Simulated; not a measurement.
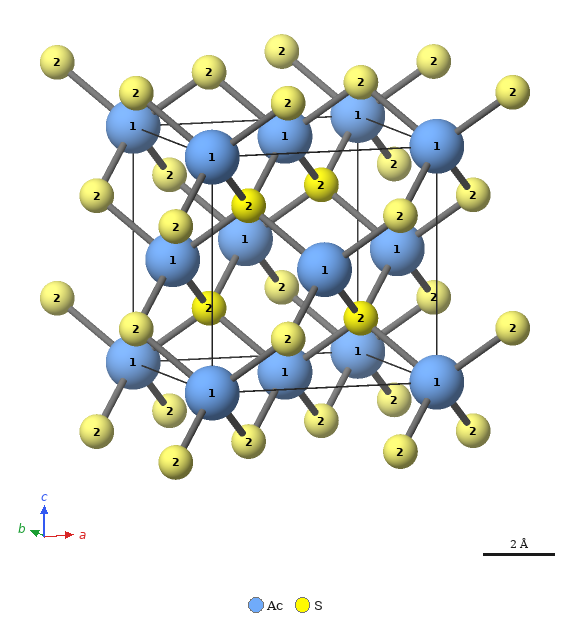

**Figure 1.** The structure (ball-and-stick view of the cell 4 times as large as that of the calculation, set on its symmetry axes, seen slightly off an axis; neighbours outside the cell are drawn fainter; atoms are numbered from 1 in the order of the input).

**Single-point calculation, with input and output: AcS**

- system: AcS (F-43m, 2 atoms in the cell)
- method: DFT HSE06, scalar-relativistic, plane waves, PAW (unnamed code)

The structure was built on a prototype by a generator; it need not be a known phase. The run did not end well. Figures and captions count atoms from 1; the log counts them from 0 in places.

**Input file**
```yaml
crystal:
  lattice:
    - [0.0, 3.3832390213, 3.3832390213]
    - [3.3832390213, 0.0, 3.3832390213]
    - [3.3832390213, 3.3832390213, 0.0]
  atoms:
    - { symbol: Ac, position: [0.0, 0.0, 0.0] }
    - { symbol: S, position: [0.25, 0.25, 0.25] }
basis:
  ecutwfc: 600
  ecutrho_ratio: 5
kpoints:
  mp_grid: { grid: [6, 6, 6] }
hamiltonian:
  xc: hse06
scf:
  occupations: { method: gaussian, width: 0.05 }
output:
  forces: true
  stress: true
  eigenvalues: true
  populations: true
  hubbard: { sites: [{ species: Ac, l: f }] }
  write_density: true
  write_potential: true
  elf: true
  volumetric_format: npy
```

Hardware: 2 threads of Arm Neoverse V1, 24 GiB of memory available, shared host.

Launch command:
```bash
dft run input.yaml --threads 2 --pin off --max-ram 3072MiB --backend cpu --events-out ev --progress --plain --runs-dir out
```

**What the program printed**
```
Warning: output.stress: scf.convergence.dr2_threshold = 1e-7 eV (the SCF's general default) is looser than the 2e-10 eV advised for a printed stress (1e-10 eV for each atom of the cell: 2). What an SCF threshold leaves in a stress goes as its square root, and in the free energy as the threshold itself, and one threshold admits the most on a small cell: of the crystals measured, under no hybrid functional and no lock of the moments, on runs that ended without the residual-converged pass, on stresses that held no estimate of that error, the worst erred by over 100 MPa in a component at 1e-7 eV an atom and by under 5 at 1e-10. Set scf.convergence.dr2_threshold to 2e-10 eV or tighter. The threshold is an SCF's pass mark: one that does not reach it within its budget of iterations ends unconverged, or closes short of it on a stop that the run arms, and scf.convergence.dr2_threshold's page says what that costs each kind of run
Warning: output.stress: scf.exx.energy_threshold = 1e-6 eV is looser than the 2e-8 eV advised for a stress under a hybrid functional (1e-8 eV for each atom of the cell: 2). Every SCF of the exchange loop can meet its threshold on dr2 while the loop round them stops early: no threshold on dr2 bounds what that leaves in the stress. Set scf.exx.energy_threshold to 2e-8 eV or tighter. The threshold is the loop's pass mark: a loop that does not reach it within its budget of cycles ends unconverged, and scf.exx.energy_threshold's page has the law
Ac: projections on atomic orbitals take those of the free atom [Xe 4f14] 5d10 5f0 6s2 6p6 6d1 7s2, of charge +0.00 (hamiltonian.pseudopotentials.projection_atoms); the dataset's partial waves leave at most 8.6e-6 of an orbital's norm unspanned inside its sphere
Engine: dft, aarch64-unknown-linux-gnu
Pseudopotentials: kind: paw
Pseudopotential: Ac, paw, valence charge 21, recommended cutoff 590 eV (normal), Ac.paw
Pseudopotential: S, paw, valence charge 6, recommended cutoff 420 eV (normal), S.paw
Functional definition: HSE06
  parameter a = 0.25
  parameter omega = 0.11/bohr
  exchange = pbe_x - a*pbe_x_sr(omega) + a*exact_x_sr(omega)
  correlation = pbe_c
Crystal: 2 atoms, lattice volume = 77.451 Å³
Basis set: ecut = 600 eV, 2637 PW (Γ), exchange–correlation on 90×90×90 points (8 copies of the dense FFT grid, shifted against one another)
Bands: 18, of which v1, the nominal top of the filled ones, is band 14 counted from 1 (13 counted from 0)
Symmetry: 24 space group operations
Space group: F-43m (ITA 216), of the structure as read, at distance tolerance 4.3e-5 Å
k-points: 16 of 216 (time reversal used)
Non-local potential: Ac, projectors of the file, l = 0: 3, l = 1: 3, l = 2: 3, l = 3: 3
Non-local potential: S, projectors of the file, l = 0: 2, l = 1: 2, l = 2: 2
PAW form: soft (Blöchl's): semilocal exchange-correlation on the pseudo side does not see the compensation charge
PAW frozen core: Ac, regenerated for the run's functional, and the local potential with it (the file was generated under x = pbe(κ = 0.804, μ = 0.2195149727645171), c = pbe(β = 0.06672455060314922))
PAW frozen core: S, regenerated for the run's functional, and the local potential with it (the file was generated under x = pbe(κ = 0.804, μ = 0.2195149727645171), c = pbe(β = 0.06672455060314922))
PAW one-centre angular grid: Ac, 590 points (default); XC on 64 Gauss nodes
PAW one-centre angular grid: S, 110 points (default); XC on 64 Gauss nodes
Initial density: superposition of atomic densities (chi_scale 0.1, normalization cell, long waves kept (reshape's long-wave potential 0.00 eV rms))
Initial wavefunctions: pseudopotential atomic-orbital guess
Functional: x = pbe(κ = 0.804, μ = 0.2195149727645171), c = pbe(β = 0.06672455060314922), warm-up for x = pbe(κ = 0.804, μ = 0.2195149727645171) + 0.25 (exact − pbe) at short range (hse, ω = 0.20786987370883472 Å⁻¹), c = pbe(β = 0.06672455060314922); HSE06 as pw.x's `hse` composes it (authors' and Libxc's form: `xc: wpbeh`)
SCF iter   1: F=—  HF=-16939.754522 eV  |F-HF|=—  |Δ(HF+E_count)|=         —  Δρ=2.14e-2  dr2=5.42e-1  ethr=1.00e-1  ⟨swp⟩=7.3  Hψ=837  notcnv=0
preconditioner: auto → none  [insulator: Δε(μ)=0.234 eV  Ē_g=5.624 eV  σ=0.050 eV  W_gap=0.50  n_scr=14 (ndim 8)  ℏωp=11.2 eV  f_vac=0.000  D(μ)=2.51/eV (n_scr^D=14)]
SCF iter   2: F=—  HF=-16939.757498 eV  |F-HF|=—  |Δ(HF+E_count)|=   2.98e-3  Δρ=9.33e-3  dr2=7.53e-2  ethr=2.01e-3  ⟨swp⟩=6.8  Hψ=1055  notcnv=0  defer=23
SCF iter   3: F=—  HF=-16939.758826 eV  |F-HF|=—  |Δ(HF+E_count)|=   1.33e-3  Δρ=3.75e-3  dr2=1.46e-2  ethr=2.79e-4  ⟨swp⟩=4.8  Hψ=773  notcnv=0  defer=15
iter 4 solved again at ethr=3.78e-6 eV; its pass at ethr=5.42e-5 eV (dr2=1.02e-3 eV) is discarded
SCF iter   4: F=—  HF=-16939.756877 eV  |F-HF|=—  |Δ(HF+E_count)|=   1.95e-3  Δρ=1.09e-3  dr2=1.02e-3  ethr=3.78e-6  ⟨swp⟩=3.9  Hψ=1427  notcnv=0  defer=10
SCF iter   5: F=—  HF=-16939.757301 eV  |F-HF|=—  |Δ(HF+E_count)|=   4.24e-4  Δρ=2.16e-4  dr2=3.47e-5  ethr=3.77e-6  ⟨swp⟩=3.9  Hψ=672  notcnv=0  defer=8
SCF iter   6: F=—  HF=-16939.757424 eV  |F-HF|=—  |Δ(HF+E_count)|=   1.23e-4  Δρ=3.91e-5  dr2=9.83e-7  ethr=1.29e-7  ⟨swp⟩=5.2  Hψ=709  notcnv=0  defer=4
SCF iter   7: F=—  HF=-16939.757425 eV  |F-HF|=—  |Δ(HF+E_count)|=   8.32e-7  Δρ=8.64e-6  dr2=5.48e-8  ethr=3.64e-9  ⟨swp⟩=4.6  Hψ=828  notcnv=0  defer=4
SCF iter   8: F=—  HF=-16939.757425 eV  |F-HF|=—  |Δ(HF+E_count)|=  9.39e-10  Δρ=1.29e-6  dr2=1.07e-9  ethr=2.03e-10  ⟨swp⟩=4.2  Hψ=686  notcnv=0  defer=2
SCF iter   9: F=-16939.757425 eV  HF=-16939.757425 eV  |F-HF|=1.82e-11  |Δ(HF+E_count)|=  7.06e-10  Δρ=2.56e-7  dr2=3.31e-11  ethr=3.98e-12  ⟨swp⟩=5.4  Hψ=899  notcnv=0  defer=2
SCF 1 converged in 9 iterations: F = -16939.757425 eV  dr2 = 3.31e-11
```

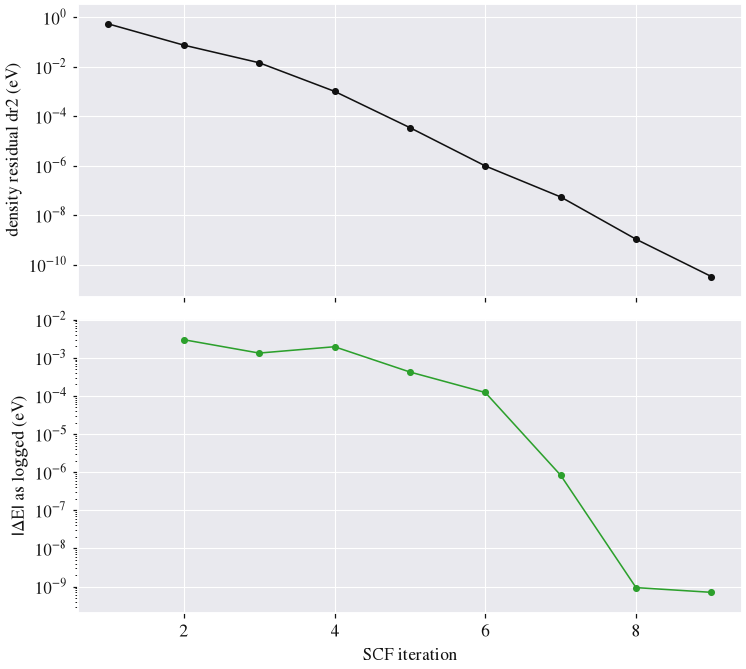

**Figure 2.** Convergence of the self-consistent field: density residual dr2 and size of the energy change against the SCF iteration. The run ended after 9 iterations.

```
  greatest PAW one-centre occupation: 0.994 electrons in one spin orbital (limit 2), on the Ac atom at site 0 (counted from 0), in its partial waves of l = 2
```

**What the run reported**

```csv
quantity,value
outcome,stopped at the time limit
space group (tolerance 0.01 Å),F-43m (216)
wall time,10 min (CPU time 20 min)
peak memory,2 GiB
```

**What went wrong**

The run was cut off by its time limit, so the output is incomplete. The program warns: the exchange loop's threshold is looser than advised for the stress; the SCF threshold is looser than advised for the printed stress.
